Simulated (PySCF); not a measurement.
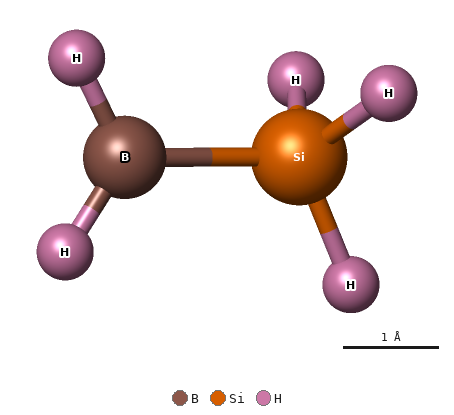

Figure 1. The structure as given in the input (ball-and-stick view, seen at a tilt).

## BSiH5: saddle-point search

BSiH5, SMILES B[SiH3], computed with B1LYP/pcseg-0, RKS, dispersion D3(0), sfX2C (PySCF 2.14.0).

**Input (job.py)**
```python
from pyscf import gto, dft
from pyscf.geomopt.geometric_solver import kernel as optimise

mol = gto.M(
    atom=[
    ('B', (-0.043200, -1.189000, 0.204300)),
    ('Si', (0.089100, 0.785300, -0.148500)),
    ('H', (-1.126000, -1.690600, 0.290100)),
    ('H', (0.906400, -1.902500, 0.335400)),
    ('H', (-0.616000, 1.093400, -1.427200)),
    ('H', (-0.623600, 1.516700, 0.939600)),
    ('H', (1.474500, 1.318800, -0.239500)),
],
    basis='pcseg-0',
    verbose=3,
    max_memory=1860,
)

mf = dft.RKS(mol)
mf.xc = 'b1lyp'
mf = mf.sfx2c1e()
mf = mf.density_fit(auxbasis='cc-pvqz-jkfit')
mf.disp = 'd3zero'
converged, mol_eq = optimise(mf, maxsteps=60, transition=True, hessian=True)
print('converged:', converged)
print(mol_eq.tostring())

mf.reset(mol_eq)
mol = mol_eq
mf.kernel()
energy = mf.e_tot
print('E(%s) = %.9f' % ('B1LYP', energy))
```

Run on 1 thread of Intel Xeon @ 2.50GHz (Skylake/Cascade Lake), 189 GiB of memory available, shared host.

Launched with:
```bash
OMP_NUM_THREADS=1 python job.py
```

**The program's output**
```
converged SCF energy = -317.399099410662

WARN: DFTD3 does not support analytical Hessian, using finite difference

WARN: Mole.unit (angstrom) is changed to Bohr

#|     Arguments passed to driver run_optimizer():      |#
customengine              <pyscf.geomopt.geometric_solver.PySCFEngine object>
maxiter                   60
transition                True
----------------------------------------------------------
 Transition state optimization requested.
Custom engine selected.
Requested bond order-based connectivity but it is not available in the current engine
Bonds will be generated from interatomic distances less than 1.20 times sum of covalent radii
21 internal coordinates being used (instead of 21 Cartesians)
Internal coordinate system (atoms numbered from 1):
Distance 1-2
Distance 1-3
Distance 1-4
Distance 2-5
Distance 2-6
Distance 2-7
Angle 2-1-4
Angle 3-1-4
Angle 1-2-5
Angle 1-2-6
Angle 1-2-7
Angle 5-2-6
Angle 5-2-7
Angle 6-2-7
Out-of-Plane 1-2-3-4
Dihedral 3-1-2-5
Dihedral 3-1-2-6
Dihedral 3-1-2-7
Dihedral 4-1-2-5
Dihedral 4-1-2-6
Dihedral 4-1-2-7
Translation-X 1-7
Translation-Y 1-7
Translation-Z 1-7
Rotation-A 1-7
Rotation-B 1-7
Rotation-C 1-7
<class 'geometric.internal.Distance'> : 6
<class 'geometric.internal.Angle'> : 8
<class 'geometric.internal.OutOfPlane'> : 1
<class 'geometric.internal.Dihedral'> : 6
<class 'geometric.internal.TranslationX'> : 1
<class 'geometric.internal.TranslationY'> : 1
<class 'geometric.internal.TranslationZ'> : 1
<class 'geometric.internal.RotationA'> : 1
<class 'geometric.internal.RotationB'> : 1
<class 'geometric.internal.RotationC'> : 1
> ===== Optimization Info: ====
> Job type: Transition state optimization
> Maximum number of optimization cycles: 60
> Initial / maximum trust radius (Angstrom): 0.010 / 0.030
> Convergence Criteria:
> Will converge when all 5 criteria are reached:
>  |Delta-E| < 1.00e-06
>  RMS-Grad  < 3.00e-04
>  Max-Grad  < 4.50e-04
>  RMS-Disp  < 1.20e-03
>  Max-Disp  < 1.80e-03
> === End Optimization Info ===

Geometry optimization cycle 1
Cartesian coordinates (Angstrom)
 Atom        New coordinates             dX        dY        dZ
   B  -0.043200  -1.189000   0.204300    0.000000  0.000000  0.000000
  Si   0.089100   0.785300  -0.148500    0.000000  0.000000  0.000000
   H  -1.126000  -1.690600   0.290100    0.000000  0.000000 -0.000000
   H   0.906400  -1.902500   0.335400    0.000000  0.000000  0.000000
   H  -0.616000   1.093400  -1.427200    0.000000  0.000000  0.000000
   H  -0.623600   1.516700   0.939600    0.000000  0.000000  0.000000
   H   1.474500   1.318800  -0.239500    0.000000 -0.000000  0.000000

WARN: Mole.unit (angstrom) is changed to Bohr

converged SCF energy = -317.399099410748
--------------- DFsfX2C1eRKS_Scanner gradients ---------------
         x                y                z
0 B     0.0007215622     0.0059241468    -0.0010514492
1 Si    -0.0012110221    -0.0024090444     0.0004569416
2 H    -0.0000777635    -0.0002630766     0.0000454846
3 H    -0.0002501262    -0.0007018306     0.0001228924
4 H     0.0006193533    -0.0009735679     0.0005973288
5 H     0.0006371416    -0.0011383996    -0.0002444120
6 H    -0.0004392002    -0.0004341114     0.0000740291
----------------------------------------------
cycle 1: E = -317.399099411  dE = -317.399  norm(grad) = 0.00697745
>> Using Hessian data provided via params...
>> Initial Cartesian Hessian Eigenvalues
Hessian Eigenvalues:  -4.401e-04 -4.071e-04 -3.076e-04 -1.534e-04 -1.330e-04 -1.236e-04 -9.590e-05
 8.838e-03  1.140e-02  3.103e-02  3.606e-02  4.356e-02    .....    4.084e-01  4.923e-01  6.338e-01

== Summary of harmonic free energy analysis ==
Note: Rotational symmetry is set to 1 regardless of true symmetry
1 Imaginary Frequencies (cm^-1): 78.032i
Note: Free energy does not include contribution from imaginary mode(s)

Free energy contributions calculated at @ 300.00 K:
Zero-point vibrational energy:                                   27.0635 kcal/mol
H   (Trans + Rot + Vib = Tot):   1.4904 +   0.8942 +   0.6502 =   3.0348 kcal/mol
S   (Trans + Rot + Vib = Tot):  37.3235 +  21.3583 +   2.9534 =  61.6353 cal/mol/K
TS  (Trans + Rot + Vib = Tot):  11.1971 +   6.4075 +   0.8860 =  18.4906 kcal/mol

Ground State Electronic Energy    : E0                        =  -317.39909941 au (   -199170.9419 kcal/mol)
Free Energy Correction (Harmonic) : ZPVE + [H-TS]_T,R,V       =     0.01849813 au (        11.6078 kcal/mol)
Gibbs Free Energy (Harmonic)      : E0 + ZPVE + [H-TS]_T,R,V  =  -317.38060128 au (   -199159.3342 kcal/mol)

Step    0 : Gradient = 2.637e-03/6.060e-03 (rms/max) Energy = -317.3990994107
Hessian Eigenvalues:  -1.325e-03 -1.218e-03 -9.775e-04 -1.011e-04 -5.735e-05  1.617e-06  2.553e-05
 2.092e-02  3.693e-02  3.910e-02  6.611e-02  8.320e-02    .....    2.184e-01  2.555e-01  2.641e-01

Geometry optimization cycle 2
Cartesian coordinates (Angstrom)
 Atom        New coordinates             dX        dY        dZ
   B  -0.043988  -1.199610   0.207060   -0.000788 -0.010610  0.002760
  Si   0.091155   0.787719  -0.147471    0.002055  0.002419  0.001029
   H  -1.125183  -1.703198   0.293087    0.000817 -0.012598  0.002987
   H   0.911302  -1.904976   0.336495    0.004902 -0.002476  0.001095
   H  -0.613092   1.107479  -1.426314    0.002908  0.014079  0.000886
   H  -0.620844   1.529605   0.937060    0.002756  0.012905 -0.002540
   H   1.479055   1.318321  -0.237729    0.004555 -0.000479  0.001771
converged SCF energy = -317.399223786023
--------------- DFsfX2C1eRKS_Scanner gradients ---------------
         x                y                z
0 B     0.0003676953     0.0023763317    -0.0004197314
1 Si    -0.0004170297    -0.0009005636     0.0001718787
2 H     0.0000131059    -0.0002025806     0.0000352807
3 H    -0.0002361229    -0.0004090886     0.0000708979
4 H     0.0002045544    -0.0003731393     0.0001261018
5 H     0.0002090443    -0.0003988689     0.0000033361
6 H    -0.0001410416    -0.0000880732     0.0000130028
----------------------------------------------
cycle 2: E = -317.399223786  dE = -0.000124375  norm(grad) = 0.00276966
Step    1 : Displace = 9.884e-03/1.382e-02 (rms/max) Trust = 1.000e-02 (=) Grad = 1.047e-03/2.441e-03 (rms/max) E (change) = -317.3992237860 (-1.244e-04) Quality = 0.994
Hessian Eigenvalues:  -1.294e-03 -1.218e-03 -9.824e-04 -1.011e-04 -5.753e-05  1.611e-06  2.550e-05
 2.092e-02  3.693e-02  3.906e-02  6.614e-02  8.320e-02    .....    2.184e-01  2.555e-01  2.642e-01

Geometry optimization cycle 3
Cartesian coordinates (Angstrom)
 Atom        New coordinates             dX        dY        dZ
   B  -0.043953  -1.216364   0.210725    0.000035 -0.016754  0.003665
  Si   0.094321   0.778531  -0.143834    0.003166 -0.009188  0.003637
   H  -1.123712  -1.721838   0.296461    0.001471 -0.018640  0.003374
   H   0.918383  -1.912053   0.338371    0.007081 -0.007077  0.001877
   H  -0.607417   1.108661  -1.422399    0.005675  0.001182  0.003915
   H  -0.615709   1.528556   0.937594    0.005135 -0.001049  0.000534
   H   1.485664   1.302008  -0.232072    0.006609 -0.016313  0.005657
converged SCF energy = -317.39924846176
--------------- DFsfX2C1eRKS_Scanner gradients ---------------
         x                y                z
0 B     0.0000026070     0.0001199157    -0.0000208572
1 Si    -0.0000000608    -0.0000911208     0.0000183203
2 H     0.0000042989    -0.0000045796     0.0000013949
3 H    -0.0000065161    -0.0000070025     0.0000008856
4 H     0.0000013523    -0.0000075120     0.0000046275
5 H     0.0000015713    -0.0000084295    -0.0000025129
6 H    -0.0000027436     0.0000027584    -0.0000010596
----------------------------------------------
cycle 3: E = -317.399248462  dE = -2.46757e-05  norm(grad) = 0.000154174
Step    2 : Displace = 7.613e-03/1.002e-02 (rms/max) Trust = 1.414e-02 (+) Grad = 5.827e-05/1.217e-04 (rms/max) E (change) = -317.3992484618 (-2.468e-05) Quality = 0.989
Hessian Eigenvalues:  -1.284e-03 -1.218e-03 -1.023e-04 -6.210e-05 -9.471e-06  1.801e-06  1.609e-04
 2.092e-02  3.693e-02  3.894e-02  6.599e-02  8.320e-02    .....    2.184e-01  2.555e-01  2.642e-01

Geometry optimization cycle 4
Cartesian coordinates (Angstrom)
 Atom        New coordinates             dX        dY        dZ
   B  -0.042390  -1.217637   0.210797    0.001563 -0.001274  0.000072
  Si   0.095653   0.777893  -0.143088    0.001332 -0.000638  0.000746
   H  -1.122067  -1.723358   0.296054    0.001646 -0.001520 -0.000407
   H   0.920233  -1.912921   0.338439    0.001850 -0.000868  0.000068
   H  -0.605781   1.108650  -1.421665    0.001636 -0.000012  0.000734
   H  -0.614468   1.527582   0.938531    0.001240 -0.000974  0.000937
   H   1.487088   1.301233  -0.230830    0.001424 -0.000775  0.001243
converged SCF energy = -317.399248518296
--------------- DFsfX2C1eRKS_Scanner gradients ---------------
         x                y                z
0 B     0.0000004753     0.0000033664    -0.0000001205
1 Si     0.0000020229    -0.0000024601     0.0000016507
2 H    -0.0000004026     0.0000006593     0.0000004195
3 H    -0.0000009167     0.0000000451    -0.0000002773
4 H    -0.0000003929     0.0000005422    -0.0000006940
5 H    -0.0000002810     0.0000010250     0.0000001813
6 H     0.0000000457     0.0000008334    -0.0000003382
----------------------------------------------
cycle 4: E = -317.399248518  dE = -5.65357e-08  norm(grad) = 5.38866e-06
```

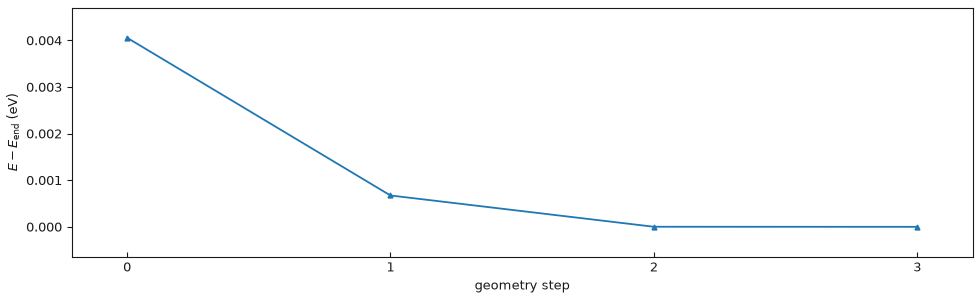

Figure 2. Progress of the saddle-point search, step by step (steps are counted from 0).

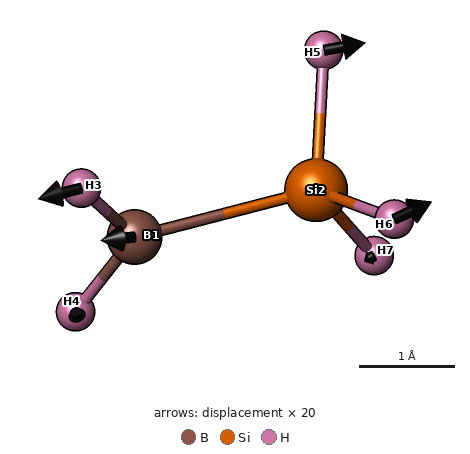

Figure 3. The starting structure with the displacements as black arrows, magnified 20 times (ball-and-stick view, seen at a tilt). The two geometries are laid on each other by the best rigid fit. The atom that moves furthest after the best rigid fit is H3 (0.024 Å). By element the largest moves are H 0.024 Å, B 0.019 Å, Si 0.004 Å. Among the contacts that change: B1–Si2 2.010 → 2.031 Å. Over 3 geometry steps the energy falls by 0.004 eV. Largest force component: 0.3 eV/Å at the start, 0.00017 eV/Å at the end. (Atoms are counted from 1 in the order of the input.)

```
Step    3 : Displace = 3.076e-04/4.081e-04 (rms/max) Trust = 2.000e-02 (+) Grad = 2.037e-06/3.587e-06 (rms/max) E (change) = -317.3992485183 (-5.654e-08) Quality = 0.835
Hessian Eigenvalues:  -1.284e-03 -1.218e-03 -1.023e-04 -6.210e-05 -9.471e-06  1.801e-06  1.609e-04
 2.092e-02  3.693e-02  3.894e-02  6.599e-02  8.320e-02    .....    2.184e-01  2.555e-01  2.642e-01
Converged! =D

converged: True
B          -0.04239010       -1.21763731        0.21079672
Si          0.09565317        0.77789250       -0.14308788
H          -1.12206661       -1.72335800        0.29605447
H           0.92023344       -1.91292108        0.33843901
H          -0.60578117        1.10864974       -1.42166485
H          -0.61446821        1.52758203        0.93853080
H           1.48708796        1.30123302       -0.23082968
converged SCF energy = -317.399248518321
E(B1LYP) = -317.399248518
```

**Trajectory as extended XYZ (Å, eV, eV/Å), 4 frames, from step=0 to step=3**
```
7
Properties=species:S:1:pos:R:3:forces:R:3 step=0 energy=-8636.86949
B    -0.0432   -1.1890    0.2043   -0.0371  -0.3046   0.0541
Si    0.0891    0.7853   -0.1485    0.0623   0.1239  -0.0235
H    -1.1260   -1.6906    0.2901    0.0040   0.0135  -0.0023
H     0.9064   -1.9025    0.3354    0.0129   0.0361  -0.0063
H    -0.6160    1.0934   -1.4272   -0.0318   0.0501  -0.0307
H    -0.6236    1.5167    0.9396   -0.0328   0.0585   0.0126
H     1.4745    1.3188   -0.2395    0.0226   0.0223  -0.0038
7
Properties=species:S:1:pos:R:3:forces:R:3 step=1 energy=-8636.87287
B    -0.0440   -1.1996    0.2071   -0.0189  -0.1222   0.0216
Si    0.0912    0.7877   -0.1475    0.0214   0.0463  -0.0088
H    -1.1252   -1.7032    0.2931   -0.0007   0.0104  -0.0018
H     0.9113   -1.9050    0.3365    0.0121   0.0210  -0.0036
H    -0.6131    1.1075   -1.4263   -0.0105   0.0192  -0.0065
H    -0.6208    1.5296    0.9371   -0.0107   0.0205  -0.0002
H     1.4791    1.3183   -0.2377    0.0073   0.0045  -0.0007
7
Properties=species:S:1:pos:R:3:forces:R:3 step=2 energy=-8636.87354
B    -0.0440   -1.2164    0.2107   -0.0001  -0.0062   0.0011
Si    0.0943    0.7785   -0.1438    0.0000   0.0047  -0.0009
H    -1.1237   -1.7218    0.2965   -0.0002   0.0002  -0.0001
H     0.9184   -1.9121    0.3384    0.0003   0.0004   0.0000
H    -0.6074    1.1087   -1.4224   -0.0001   0.0004  -0.0002
H    -0.6157    1.5286    0.9376   -0.0001   0.0004   0.0001
H     1.4857    1.3020   -0.2321    0.0001  -0.0001   0.0001
7
Properties=species:S:1:pos:R:3:forces:R:3 step=3 energy=-8636.87355
B    -0.0424   -1.2176    0.2108    0.0000  -0.0002   0.0000
Si    0.0957    0.7779   -0.1431   -0.0001   0.0001  -0.0001
H    -1.1221   -1.7234    0.2961    0.0000   0.0000   0.0000
H     0.9202   -1.9129    0.3384    0.0000   0.0000   0.0000
H    -0.6058    1.1086   -1.4217    0.0000   0.0000   0.0000
H    -0.6145    1.5276    0.9385    0.0000  -0.0001   0.0000
H     1.4871    1.3012   -0.2308    0.0000   0.0000   0.0000
```

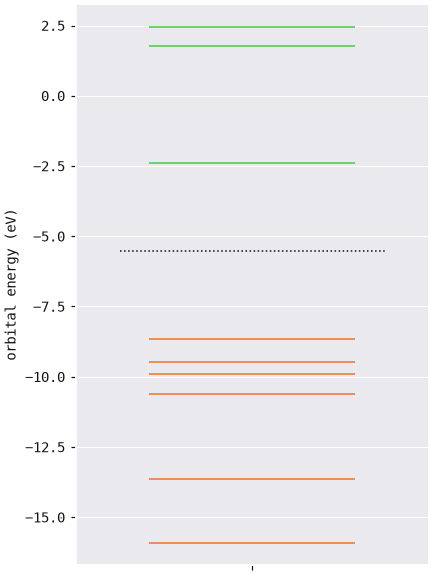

Figure 4. Orbital energies near the frontier; the dotted line parts filled from empty levels, and levels within 0.02 eV of each other stand side by side. Highest filled −8.66 eV, lowest empty −2.40 eV, 6.26 eV apart.

**Results in brief**

```json
{"quantity": "outcome", "value": "converged"}
{"quantity": "total energy", "value": "−317.399249 hartree"}
{"quantity": "dispersion energy", "value": "−0.002236 hartree"}
{"quantity": "basis functions", "value": "32"}
{"quantity": "HOMO", "value": "−8.66 eV"}
{"quantity": "LUMO", "value": "−2.40 eV"}
{"quantity": "dipole moment", "value": "0.54 D"}
{"quantity": "wall time", "value": "55 s"}
{"quantity": "peak memory", "value": "0.54 GiB"}
```
